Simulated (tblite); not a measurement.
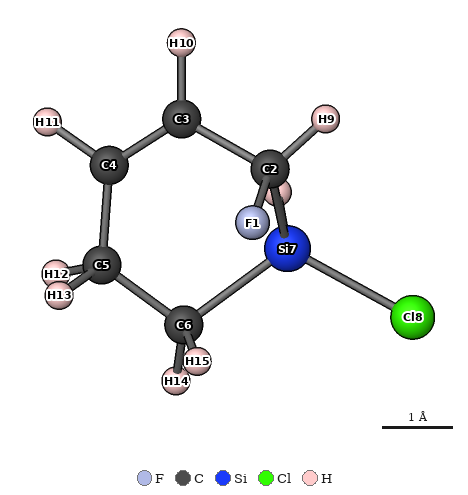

*The input geometry (ball-and-stick view, seen at a tilt; atoms are numbered from 1 in the order of the input).*

# Geometry relaxation of C$_{5}$H$_{8}$ClFSi (part 1 of 2)

C$_{5}$H$_{8}$ClFSi, computed with GFN2-xTB geometry optimisation, gas phase (tblite 0.8.0).

It belongs to a series of runs on one base structure; here: H on C replaced by F.

**Input**
```
{"job": {"kind": "relax", "xc": "GFN2-xTB", "basis": "xTB"}, "charge": 0, "multiplicity": 1}
F     -0.403400     0.918500    -1.879900
C     -0.497800     1.397100    -0.589800
C      0.876700     1.366400     0.013500
C      1.467600     0.225300     0.263200
C      0.941000    -1.111000     0.052000
C     -0.495000    -1.383800    -0.074300
Si    -1.428700     0.137300     0.472100
Cl    -3.437800     0.084900     0.079500
H     -0.905000     2.387000    -0.476900
H      1.348900     2.338500     0.224300
H      2.479400     0.308500     0.709800
H      1.333100    -1.747400     0.896700
H      1.447200    -1.541500    -0.842200
H     -0.842100    -2.319500     0.395600
H     -0.722700    -1.495800    -1.166900
H     -1.169100     0.444500     1.911900
```

The first line tells a small driver script what to run in tblite; the rest is the geometry in Å.

Machine: 1 CPU thread, shared host.

Launch command:
```bash
OMP_NUM_THREADS=1 python <driver script> task.json out
```

**Log**
```
step      E/eV     max force
  0    -701.69601    3.624
  1    -701.96539    0.844
  2    -702.00821    0.859
  3    -702.05392    0.516
  4    -702.08090    0.446
  5    -702.09716    0.297
  6    -702.10558    0.204
  7    -702.11095    0.215
  8    -702.11533    0.182
  9    -702.11982    0.162
 10    -702.12391    0.130
 11    -702.12692    0.137
 12    -702.12924    0.122
 13    -702.13161    0.116
 14    -702.13414    0.124
 15    -702.13664    0.109
 16    -702.13898    0.128
 17    -702.14141    0.140
 18    -702.14428    0.151
 19    -702.14733    0.143
 20    -702.15000    0.122
 21    -702.15249    0.167
 22    -702.15554    0.208
 23    -702.15991    0.229
 24    -702.16567    0.204
 25    -702.17154    0.162
 26    -702.17608    0.136
 27    -702.17984    0.187
 28    -702.18370    0.199
 29    -702.18681    0.120
 30    -702.18887    0.131
 31    -702.19055    0.113
 32    -702.19250    0.152
 33    -702.19494    0.144
 34    -702.19736    0.110
 35    -702.19930    0.111
 36    -702.20089    0.121
 37    -702.20328    0.137
 38    -702.20936    0.155
 39    -702.21340    0.164
 40    -702.21753    0.176
 41    -702.22088    0.159
 42    -702.22471    0.144
 43    -702.22791    0.148
 44    -702.22837    0.278
 45    -702.23279    0.140
 46    -702.23474    0.102
 47    -702.23914    0.097
 48    -702.24070    0.112
 49    -702.24327    0.120
 50    -702.24503    0.113
 51    -702.24730    0.122
 52    -702.24965    0.121
 53    -702.25173    0.157
 54    -702.25302    0.108
 55    -702.25439    0.081
 56    -702.25561    0.085
 57    -702.25694    0.085
 58    -702.25801    0.093
 59    -702.25879    0.067
 60    -702.25931    0.050
 61    -702.25990    0.067
 62    -702.26070    0.063
 63    -702.26139    0.093
 64    -702.26184    0.054
 65    -702.26214    0.056
 66    -702.26244    0.046
 67    -702.26265    0.043
 68    -702.26286    0.036
 69    -702.26298    0.021
 70    -702.26309    0.019
 71    -702.26319    0.022
 72    -702.26328    0.021
 73    -702.26334    0.016
 74    -702.26339    0.018
 75    -702.26345    0.018
 76    -702.26355    0.024
 77    -702.26368    0.027
 78    -702.26383    0.027
 79    -702.26397    0.025
 80    -702.26411    0.029
 81    -702.26427    0.044
 82    -702.26447    0.043
 83    -702.26476    0.062
 84    -702.26528    0.068
 85    -702.26579    0.046
 86    -702.26632    0.045
 87    -702.26678    0.049
 88    -702.26624    0.161
 89    -702.26749    0.065
 90    -702.26792    0.070
 91    -702.26678    0.360
 92    -702.26975    0.069
 93    -702.27085    0.070
 94    -702.26821    0.457
 95    -702.27243    0.063
 96    -702.27336    0.062
 97    -702.26878    0.515
 98    -702.27482    0.056
 99    -702.27562    0.070
100    -702.27538    0.372
101    -702.27790    0.105
102    -702.27886    0.110
103    -702.28188    0.322
104    -702.28463    0.096
105    -702.28630    0.065
106    -702.28934    0.224
107    -702.29146    0.130
108    -702.29451    0.113
109    -702.29389    0.379
110    -702.30005    0.166
111    -702.30175    0.187
112    -702.30577    0.198
113    -702.30799    0.242
114    -702.31027    0.168
115    -702.31274    0.102
116    -702.31468    0.123
117    -702.31712    0.117
118    -702.31946    0.109
119    -702.32091    0.140
120    -702.32259    0.080
121    -702.32371    0.061
122    -702.32475    0.066
123    -702.32547    0.050
124    -702.32605    0.049
125    -702.32658    0.045
126    -702.32704    0.041
127    -702.32736    0.031
128    -702.32757    0.038
129    -702.32772    0.039
130    -702.32788    0.029
131    -702.32811    0.032
132    -702.32831    0.036
133    -702.32847    0.032
134    -702.32858    0.026
135    -702.32866    0.021
136    -702.32872    0.016
137    -702.32875    0.013
138    -702.32876    0.010
139    -702.32878    0.008
```

**Trajectory as extended XYZ (Å, eV, eV/Å), 14 of the 140 frames kept, from step=0 to step=139**
```
16
Properties=species:S:1:pos:R:3:forces:R:3 step=0 energy=-701.69601
F    -0.4034    0.9185   -1.8799   -0.3970   0.5540  -0.4640
C    -0.4978    1.3971   -0.5898    0.5990  -0.3050   1.0230
C     0.8767    1.3664    0.0135   -0.3620   1.4540  -0.1580
C     1.4676    0.2253    0.2632    1.5740   0.8500   0.8720
C     0.9410   -1.1110    0.0520    2.5290  -2.5530   0.4700
C    -0.4950   -1.3838   -0.0743   -2.2850  -0.4280  -1.2220
Si   -1.4287    0.1373    0.4721   -1.2070  -0.0220   0.8960
Cl   -3.4378    0.0849    0.0795    0.4500   0.0000   0.1040
H    -0.9050    2.3870   -0.4769   -0.1870   0.5030  -0.9280
H     1.3489    2.3385    0.2243   -0.1830  -0.6400  -0.1250
H     2.4794    0.3085    0.7098   -0.5560  -0.4030  -0.4130
H     1.3331   -1.7474    0.8967   -0.1500   0.4820  -0.4800
H     1.4472   -1.5415   -0.8422    0.0560   0.2290   0.3190
H    -0.8421   -2.3195    0.3956    0.4200   0.3730  -0.1150
H    -0.7227   -1.4958   -1.1669   -0.0660  -0.0760   0.6800
H    -1.1691    0.4445    1.9119   -0.2350  -0.0170  -0.4570
16
Properties=species:S:1:pos:R:3:forces:R:3 step=11 energy=-702.12692
F    -0.5032    0.9975   -1.8769   -0.0140   0.1040   0.0880
C    -0.5085    1.4306   -0.5432   -0.0380  -0.0640   0.0540
C     0.8750    1.3672    0.0232    0.0560  -0.0050  -0.0860
C     1.5024    0.2278    0.2824    0.0000  -0.0690  -0.0440
C     1.0091   -1.1706    0.0646   -0.0260  -0.0480  -0.0020
C    -0.5097   -1.3763   -0.1010    0.0130   0.0090   0.0030
Si   -1.4850    0.1395    0.4975    0.0240  -0.0400  -0.0350
Cl   -3.4530    0.0782    0.0891    0.0020  -0.0300  -0.0240
H    -0.8966    2.4537   -0.5785    0.0770  -0.0830   0.0330
H     1.3691    2.3051    0.2222    0.0180   0.0600  -0.0040
H     2.5143    0.2610    0.6685   -0.0120   0.0690  -0.0360
H     1.3543   -1.7742    0.9070   -0.0010   0.0410   0.0790
H     1.5354   -1.5596   -0.8133   -0.0400  -0.0270  -0.0380
H    -0.7966   -2.3042    0.3947   -0.0170   0.0550   0.0190
H    -0.7480   -1.5156   -1.1585    0.0410   0.0130  -0.0150
H    -1.2666    0.4488    1.9108   -0.0830   0.0130   0.0070
16
Properties=species:S:1:pos:R:3:forces:R:3 step=21 energy=-702.15249
F    -0.5665    1.0787   -1.8632    0.0300   0.0450   0.0850
C    -0.5096    1.4392   -0.5104    0.0410   0.0220   0.0740
C     0.8989    1.3528   -0.0035    0.0290   0.0190  -0.0570
C     1.5423    0.2169    0.2321   -0.1010  -0.0040  -0.0120
C     1.0239   -1.1820    0.0750   -0.0090  -0.0350   0.0380
C    -0.4979   -1.3683   -0.0952    0.0280  -0.0110   0.0080
Si   -1.5013    0.1330    0.4940    0.0420   0.0070  -0.0400
Cl   -3.4561    0.0213    0.0342   -0.0160  -0.0200  -0.0810
H    -0.8641    2.4729   -0.4794   -0.0390  -0.0390   0.0090
H     1.4017    2.2928    0.1748    0.0130   0.0020  -0.0340
H     2.5671    0.2730    0.5901   -0.1140  -0.0560  -0.1080
H     1.3554   -1.7363    0.9575   -0.0240  -0.0090   0.0140
H     1.5310   -1.6379   -0.7839    0.0320   0.0400   0.0740
H    -0.8067   -2.2865    0.4066    0.0590   0.0030  -0.0230
H    -0.7135   -1.5157   -1.1586   -0.0350   0.0460   0.0640
H    -1.4120    0.4552    1.9184    0.0630  -0.0110  -0.0110
16
Properties=species:S:1:pos:R:3:forces:R:3 step=32 energy=-702.19250
F    -0.6497    1.2860   -1.7900   -0.0570   0.0010  -0.0040
C    -0.5244    1.4806   -0.4071    0.1370   0.0630  -0.0180
C     0.9264    1.3498   -0.0450    0.0330  -0.0050  -0.0350
C     1.5584    0.1993    0.1401    0.0040   0.0110  -0.0180
C     1.0158   -1.1962    0.1383    0.0890   0.0210   0.0290
C    -0.4923   -1.3780   -0.0662    0.0630   0.0100  -0.0260
Si   -1.5221    0.1111    0.4894   -0.0170   0.0080   0.0510
Cl   -3.4010   -0.0962   -0.1971   -0.0500   0.0470  -0.0020
H    -0.8700    2.5047   -0.2413   -0.0120   0.0070   0.0280
H     1.5000    2.2675   -0.0030   -0.0770  -0.0200  -0.0190
H     2.6281    0.2315    0.3277   -0.0880   0.0030   0.0080
H     1.3094   -1.6424    1.0943   -0.0290  -0.0020   0.0080
H     1.5563   -1.7501   -0.6388   -0.0180  -0.0190   0.0670
H    -0.8008   -2.3098    0.4088   -0.0230   0.0080  -0.0600
H    -0.6880   -1.4840   -1.1373    0.0080  -0.0810  -0.0080
H    -1.5537    0.4351    1.9158    0.0380  -0.0530  -0.0010
16
Properties=species:S:1:pos:R:3:forces:R:3 step=43 energy=-702.22791
F    -0.8305    1.5370   -1.7033    0.0540   0.0470   0.0070
C    -0.5365    1.5226   -0.3300   -0.0010  -0.0110  -0.0740
C     0.9393    1.3339   -0.1555   -0.0030   0.0090   0.0350
C     1.5628    0.1825    0.0533    0.0650  -0.0090  -0.0970
C     1.0086   -1.2016    0.2257    0.1030   0.0610   0.0870
C    -0.4717   -1.4057   -0.1001    0.0540   0.0160   0.0270
Si   -1.5160    0.0735    0.4498   -0.1230   0.0110   0.0040
Cl   -3.3583   -0.0329   -0.3511   -0.0220   0.0020   0.0750
H    -0.8257    2.5205    0.0204   -0.0160  -0.0550   0.0120
H     1.5203    2.2446   -0.2441    0.0490  -0.1040  -0.0170
H     2.6458    0.2134    0.1404   -0.0850  -0.0210  -0.0080
H     1.1961   -1.4763    1.2687   -0.0590   0.0020   0.0700
H     1.6127   -1.8930   -0.3721   -0.0040   0.0770  -0.0320
H    -0.8153   -2.3307    0.3629    0.0300  -0.0510  -0.0350
H    -0.5797   -1.5371   -1.1783   -0.0220   0.0330  -0.0360
H    -1.5594    0.2582    1.9020   -0.0190  -0.0070  -0.0180
16
Properties=species:S:1:pos:R:3:forces:R:3 step=53 energy=-702.25173
F    -0.9031    1.7788   -1.6214    0.0160  -0.0480   0.1490
C    -0.5363    1.5281   -0.2884   -0.0130   0.0360   0.0160
C     0.9460    1.3022   -0.2477   -0.0340   0.0710   0.0160
C     1.5732    0.1607   -0.0114    0.0350  -0.0090  -0.0310
C     1.0010   -1.1836    0.3179    0.0970  -0.0240   0.0210
C    -0.4454   -1.4188   -0.1250    0.0450  -0.0080   0.0110
Si   -1.5386    0.0345    0.4046   -0.0060   0.0620  -0.0880
Cl   -3.3880   -0.0017   -0.3841    0.0370  -0.0360   0.0140
H    -0.7738    2.4643    0.2377    0.0340  -0.0430  -0.0500
H     1.5448    2.1785   -0.4694   -0.0770  -0.0160  -0.0340
H     2.6579    0.1855   -0.0311   -0.0490  -0.0660   0.0290
H     1.0882   -1.3224    1.4019   -0.0810   0.0290  -0.0080
H     1.6447   -1.9437   -0.1336    0.0050  -0.0100  -0.0360
H    -0.7853   -2.3686    0.2878   -0.0290  -0.0130  -0.0140
H    -0.4685   -1.5242   -1.2124    0.0060   0.0300   0.0100
H    -1.6245    0.1395    1.8632    0.0140   0.0460  -0.0040
16
Properties=species:S:1:pos:R:3:forces:R:3 step=64 energy=-702.26184
F    -0.9505    1.8980   -1.5183   -0.0230   0.0170  -0.0100
C    -0.5301    1.5364   -0.2325   -0.0010  -0.0210  -0.0310
C     0.9459    1.2801   -0.2950    0.0030   0.0150   0.0140
C     1.5780    0.1417   -0.0536   -0.0170   0.0250   0.0180
C     0.9957   -1.1719    0.3683   -0.0020  -0.0120   0.0130
C    -0.4257   -1.4182   -0.1428   -0.0090   0.0010   0.0240
Si   -1.5429    0.0201    0.3832    0.0150   0.0080  -0.0090
Cl   -3.3687   -0.0490   -0.4477    0.0070  -0.0060  -0.0030
H    -0.7182    2.4349    0.3719    0.0470  -0.0270  -0.0020
H     1.5230    2.1369   -0.6179    0.0080   0.0230  -0.0030
H     2.6571    0.1370   -0.1464   -0.0060   0.0120  -0.0030
H     1.0044   -1.2233    1.4623   -0.0090   0.0180  -0.0060
H     1.6556   -1.9661    0.0130    0.0120  -0.0410  -0.0230
H    -0.7800   -2.3773    0.2357   -0.0030  -0.0040  -0.0140
H    -0.3979   -1.4976   -1.2327   -0.0110   0.0110   0.0340
H    -1.6534    0.1275    1.8409   -0.0110  -0.0190   0.0010
```

The GFN2-xTB geometry optimisation behind this (16 atoms in its input) needed 3.6 s of wall time on one thread of Intel Xeon at 2.5 GHz, with a peak memory of 0.18 GiB. The machine was shared with other jobs, which can slow a run.
